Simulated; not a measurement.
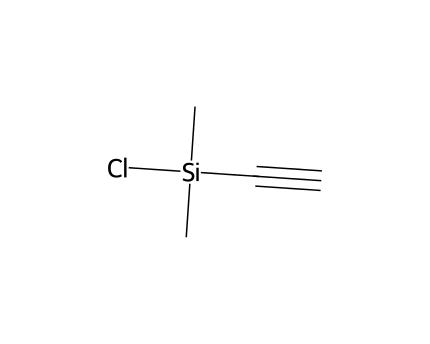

The drawing above gives the connectivity. The computed structure is the end point of a PBE0-D4/def2-TZVP optimisation. No frequency run is at hand to confirm it as a minimum.

Describe the 3D structure.

Formula C4H7ClSi. Its SMILES string is `C#C[Si](C)(C)Cl`. It has no ring. Among its groups: alkyne. The point group is Cs. Coordination: 2 C linear; 1 Si tetrahedral; 2 C tetrahedral.

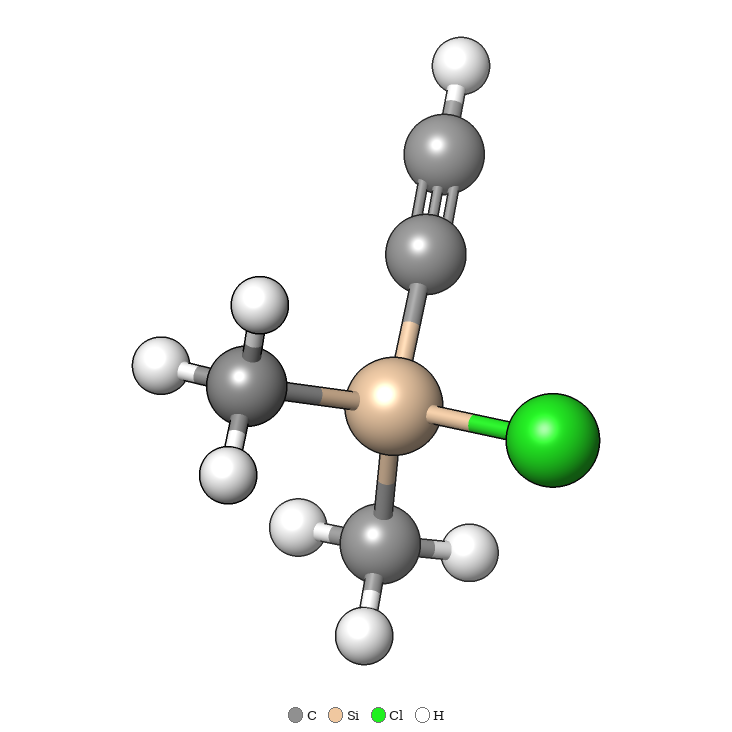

Cost: the PBE0-D4/def2-TZVP relaxation behind this needed 12 s (wall time) on one NVIDIA H100 GPU, with 2 threads of AMD EPYC 7R13. Shared host and GPU; development build.
